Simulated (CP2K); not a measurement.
# B3LYP/def2-SVP run of C5H10 (3-methyl-1-butene)

Aim: the energy change on altering one bond length of C5H10 (3-methyl-1-butene) at B3LYP/def2-SVP, from 2 runs. 

Program for the calculation: CP2K 2026.2.

## Step 1: The molecule

The species is C5H10 (15 atoms), meant as a singlet with charge 0. SMILES: `C=CC(C)C`. The coordinates come from a PBE0-D4/def2-TZVP relaxation. This is one conformer, not always the lowest.

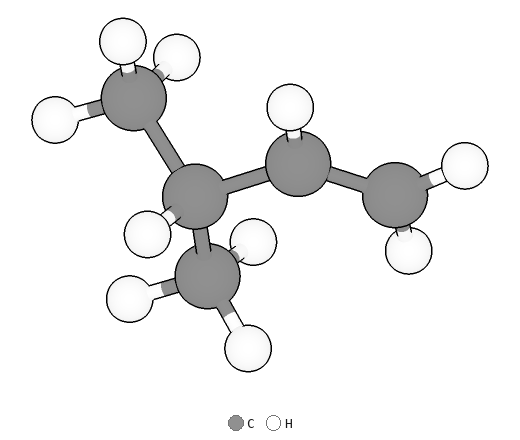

Viewed from a chosen angle; carbon grey, hydrogen white.

## Step 2: A single-point energy at B3LYP/def2-SVP

File molecule.inp:

```
&GLOBAL
    PROJECT_NAME molecule
    RUN_TYPE ENERGY
    PRINT_LEVEL MEDIUM
&END GLOBAL

&FORCE_EVAL
    METHOD QUICKSTEP
    &DFT
        BASIS_SET_FILE_NAME ./def2_svp.basis
        POTENTIAL_FILE_NAME POTENTIAL
        ! Quickstep
        &QS
            METHOD GAPW
            EPS_DEFAULT 1.0E-10
        &END QS
        &MGRID
            CUTOFF 280
            REL_CUTOFF 50
            NGRIDS 4
        &END MGRID
        ! no periodic images
        &POISSON
            PERIODIC NONE
            POISSON_SOLVER MULTIPOLE
        &END POISSON
        ! self-consistent field
        &SCF
            SCF_GUESS ATOMIC
            EPS_SCF 1.0E-07
            MAX_SCF 150
            ADDED_MOS 10
            &DIAGONALIZATION
                ALGORITHM STANDARD
            &END DIAGONALIZATION
            &MIXING
                METHOD DIRECT_P_MIXING
                ALPHA 0.4
            &END MIXING
        &END SCF
        &XC
            &XC_FUNCTIONAL
                &HYB_GGA_XC_B3LYP
                &END HYB_GGA_XC_B3LYP
            &END XC_FUNCTIONAL
            &HF
                FRACTION 0.2
                &SCREENING
                    EPS_SCHWARZ 1.0E-10
                &END SCREENING
                &MEMORY
                    MAX_MEMORY 1050
                &END MEMORY
            &END HF
        &END XC
        &PRINT
            &MOMENTS
                PERIODIC F
                REFERENCE COM
                MAX_MOMENT 1
            &END MOMENTS
            &MO ON
                ENERGIES T
                OCCUPATION_NUMBERS T
                NDIGITS 6
                &EACH
                    QS_SCF 0
                &END EACH
                ADD_LAST NUMERIC
            &END MO
            &LOWDIN ON
            &END LOWDIN
            &HIRSHFELD OFF
            &END HIRSHFELD
        &END PRINT
    &END DFT
    &SUBSYS
        ! vacuum box
        &CELL
            ABC 11.1 11.2 10.5
            PERIODIC NONE
        &END CELL
        &COORD
            C     -1.650600     0.611500     1.131300
            C     -0.550400    -0.127700     1.102700
            C      0.571800    -0.035700     0.113600
            C      0.789600    -1.393500    -0.552500
            C      0.391400     1.059600    -0.922200
            H     -2.409300     0.455700     1.889300
            H     -1.838800     1.396700     0.407500
            H     -0.426900    -0.902500     1.858500
            H      1.480200     0.189200     0.691400
            H      0.944200    -2.181400     0.188800
            H      1.663700    -1.370700    -1.208000
            H     -0.080500    -1.667700    -1.155400
            H      0.280400     2.041400    -0.456600
            H     -0.494200     0.875200    -1.537200
            H      1.255500     1.099700    -1.589100
        &END COORD
        &TOPOLOGY
            &CENTER_COORDINATES
            &END CENTER_COORDINATES
        &END TOPOLOGY
        &KIND C
            BASIS_SET def2-SVP
            POTENTIAL ALL
            LEBEDEV_GRID 194
            RADIAL_GRID 100
        &END KIND
        &KIND H
            BASIS_SET def2-SVP
            POTENTIAL ALL
            LEBEDEV_GRID 194
            RADIAL_GRID 100
        &END KIND
    &END SUBSYS
&END FORCE_EVAL
```

Command:

```bash
$ OMP_NUM_THREADS=1 cp2k.psmp molecule.inp > molecule.out
```

Output:

```text
CP2K| version string:                                       CP2K version 2026.2
[...]
 GLOBAL| Method name                                                        CP2K
[...]
 GLOBAL| Run type                                                         ENERGY
[...]
 DFT| Spin restricted Kohn-Sham (RKS) calculation                            RKS
 DFT| Multiplicity                                                             1
[...]
 DFT| Charge                                                                   0
[...]
 FUNCTIONAL| HYB_GGA_XC_B3LYP:
[...]
 QS| Method:                                                                GAPW
[...]
 QS| Density cutoff [a.u.]:                                                140.0
[...]
 QS| Relative density cutoff [a.u.]:                                        25.0
[...]
                             - Atoms:                                         15
[...]
                             - Spherical basis functions:                    120
[...]
 Number of electrons:                                                         40
[...]
     1 P_Mix/Diag. 0.40E+00    8.9     0.56348223      -197.3507641143 -1.97E+02
[...]
    14 DIIS/Diag.  0.13E-06    3.0     0.00000008      -196.3916355391 -5.68E-14
  *** SCF run converged in    14 steps ***
[...]
  Overlap energy of the core charge distribution:               0.00001422238054
  Self energy of the core charge distribution:               -159.66847268394997
  Core Hamiltonian energy:                                    -31.32530410771943
  Hartree energy:                                              64.96464856933379
  Exchange-correlation energy:                                -11.22667570587958
  Hartree-Fock Exchange energy:                                -5.88622683039022
[...]
                     Mulliken Population Analysis
 #  Atom  Element  Kind  Atomic population                           Net charge
       1     C        1          6.024662                             -0.024662
       2     C        1          6.052138                             -0.052138
       3     C        1          6.037272                             -0.037272
       4     C        1          5.968582                              0.031418
       5     C        1          5.954925                              0.045075
       6     H        2          0.990781                              0.009219
       7     H        2          0.992968                              0.007032
       8     H        2          1.013531                             -0.013531
       9     H        2          0.999759                              0.000241
      10     H        2          0.995862                              0.004138
      11     H        2          0.996334                              0.003666
      12     H        2          0.992466                              0.007534
[...]
  Dipole moment [Debye]
    X=  0.3809275E+00 Y= -0.1097652E+00 Z= -0.1125651E+00  Total=      0.4120984
 ENERGY| Total FORCE_EVAL ( QS ) energy [hartree]           -196.391635539099383
[...]
```

Wall time 52 s (1 thread of AMD EPYC 7R43 (Zen 3), shared host); peak memory 0.85 GiB.

## Step 3: The distorted shape at the same level

File calc.inp:

```
&GLOBAL
   PROJECT_NAME calc
   RUN_TYPE ENERGY
   PRINT_LEVEL MEDIUM
&END GLOBAL

&FORCE_EVAL
   METHOD Quickstep
   &DFT
      BASIS_SET_FILE_NAME ./def2_svp.basis
      POTENTIAL_FILE_NAME POTENTIAL
      CHARGE 0
      MULTIPLICITY 1
      # Quickstep
      &QS
         METHOD GAPW
         EPS_DEFAULT 1.0E-10
      &END QS
      # real-space grids
      &MGRID
         CUTOFF 280
         REL_CUTOFF 50
         NGRIDS 4
      &END MGRID
      &POISSON
         PERIODIC NONE
         POISSON_SOLVER MULTIPOLE
      &END POISSON
      &SCF
         SCF_GUESS ATOMIC
         EPS_SCF 1.0E-07
         MAX_SCF 80
         ADDED_MOS 10
         &DIAGONALIZATION
            ALGORITHM STANDARD
         &END DIAGONALIZATION
         &MIXING
            METHOD DIRECT_P_MIXING
            ALPHA 0.4
         &END MIXING
      &END SCF
      # functional
      &XC
         &XC_FUNCTIONAL
            &HYB_GGA_XC_B3LYP
            &END HYB_GGA_XC_B3LYP
         &END XC_FUNCTIONAL
         &HF
            FRACTION 0.2
            &SCREENING
               EPS_SCHWARZ 1.0E-10
               SCREEN_ON_INITIAL_P F
            &END SCREENING
            &INTERACTION_POTENTIAL
               POTENTIAL_TYPE COULOMB
            &END INTERACTION_POTENTIAL
            &MEMORY
               MAX_MEMORY 1050
            &END MEMORY
         &END HF
      &END XC
      # extra output
      &PRINT
         &MOMENTS
            PERIODIC F
            REFERENCE COM
            MAX_MOMENT 1
         &END MOMENTS
         &MO ON
            ENERGIES T
            OCCUPATION_NUMBERS T
            NDIGITS 6
            &EACH
               QS_SCF 0
            &END EACH
            ADD_LAST NUMERIC
         &END MO
         &LOWDIN ON
         &END LOWDIN
         &HIRSHFELD OFF
         &END HIRSHFELD
      &END PRINT
   &END DFT
   # atoms, cell and kinds
   &SUBSYS
      &CELL
         ABC [angstrom] 11.2 12.3 10.6
         PERIODIC NONE
      &END CELL
      &COORD
         C     -1.824843     1.697759     1.664190
         C     -0.724643     0.958559     1.635590
         C      0.397557     1.050559     0.646490
         C      0.789600    -1.393500    -0.552500
         C      0.217157     2.145859    -0.389310
         H     -2.583543     1.541959     2.422190
         H     -2.013043     2.482959     0.940390
         H     -0.601143     0.183759     2.391390
         H      1.305957     1.275459     1.224290
         H      0.944200    -2.181400     0.188800
         H      1.663700    -1.370700    -1.208000
         H     -0.080500    -1.667700    -1.155400
         H      0.106157     3.127659     0.076290
         H     -0.668443     1.961459    -1.004310
         H      1.081257     2.185959    -1.056210
      &END COORD
      &TOPOLOGY
         &CENTER_COORDINATES
         &END CENTER_COORDINATES
      &END TOPOLOGY
      &KIND C
         BASIS_SET def2-SVP
         POTENTIAL ALL
         LEBEDEV_GRID 194
         RADIAL_GRID 100
      &END KIND
      &KIND H
         BASIS_SET def2-SVP
         POTENTIAL ALL
         LEBEDEV_GRID 194
         RADIAL_GRID 100
      &END KIND
   &END SUBSYS
&END FORCE_EVAL
```

Command:

```bash
$ OMP_NUM_THREADS=1 cp2k.psmp -i calc.inp -o calc.out
```

Output (excerpt; [...] marks lines left out):

```text
CP2K| version string:                                       CP2K version 2026.2
[...]
 GLOBAL| Method name                                                        CP2K
[...]
 GLOBAL| Run type                                                         ENERGY
[...]
 DFT| Spin restricted Kohn-Sham (RKS) calculation                            RKS
 DFT| Multiplicity                                                             1
[...]
 DFT| Charge                                                                   0
[...]
 FUNCTIONAL| HYB_GGA_XC_B3LYP:
[...]
 QS| Method:                                                                GAPW
[...]
 QS| Density cutoff [a.u.]:                                                140.0
[...]
 QS| Relative density cutoff [a.u.]:                                        25.0
[...]
                             - Atoms:                                         15
[...]
                             - Spherical basis functions:                    120
[...]
 Number of electrons:                                                         40
[...]
     1 P_Mix/Diag. 0.40E+00    8.7     0.55324529      -196.8603008872 -1.97E+02
[...]
    18 DIIS/Diag.  0.13E-06    3.2     0.00000007      -196.2500022281  2.56E-13
  *** SCF run converged in    18 steps ***
[...]
  Overlap energy of the core charge distribution:               0.00001416224180
  Self energy of the core charge distribution:               -159.66847268394997
  Core Hamiltonian energy:                                    -31.80493061276078
  Hartree energy:                                              65.43692732291137
  Exchange-correlation energy:                                -11.06532021534560
  Hartree-Fock Exchange energy:                                -5.83526064368399
[...]
                     Mulliken Population Analysis
 #  Atom  Element  Kind  Atomic population                           Net charge
       1     C        1          6.012434                             -0.012434
       2     C        1          6.081364                             -0.081364
       3     C        1          5.971606                              0.028394
       4     C        1          6.154306                             -0.154306
[...]
  Dipole moment [Debye]
    X= -0.2704721E-01 Y=  0.5142529E+00 Z=  0.9000264E-01  Total=      0.5227696
 ENERGY| Total FORCE_EVAL ( QS ) energy [hartree]           -196.250002228101380
[...]
```

It took 68 s on 1 thread of AMD EPYC 7R43 (Zen 3), shared host; peak memory 0.87 GiB.

## Step 4: Summary of results

At B3LYP/def2-SVP:

```
                                                         quantity          value
                                        first shape: total energy  -196.39164 Eh
                                       first shape: dipole moment         0.41 D
                                         first shape: HOMO energy       -7.04 eV
                                         first shape: LUMO energy        0.46 eV
                                       first shape: HOMO–LUMO gap        7.50 eV
                                    distorted shape: total energy  -196.25000 Eh
                                   distorted shape: dipole moment         0.52 D
                                     distorted shape: HOMO energy       -5.95 eV
                                     distorted shape: LUMO energy       -2.43 eV
                                   distorted shape: HOMO–LUMO gap        3.52 eV
energy change with the C3–C4 bond stretched from 1.528 to 2.750 Å       3.854 eV
```

In words: One bond (distorted shape) is far stretched, which a spin-restricted single reference describes badly; a broken-symmetry solution may lie lower. With the C3–C4 bond stretched from 1.528 to 2.750 Å the energy rises by 3.85 eV (372 kJ/mol). The first shape isn't relaxed at this level, so the change isn't measured from a minimum. A restricted reference can't describe the breaking bond well at this length.
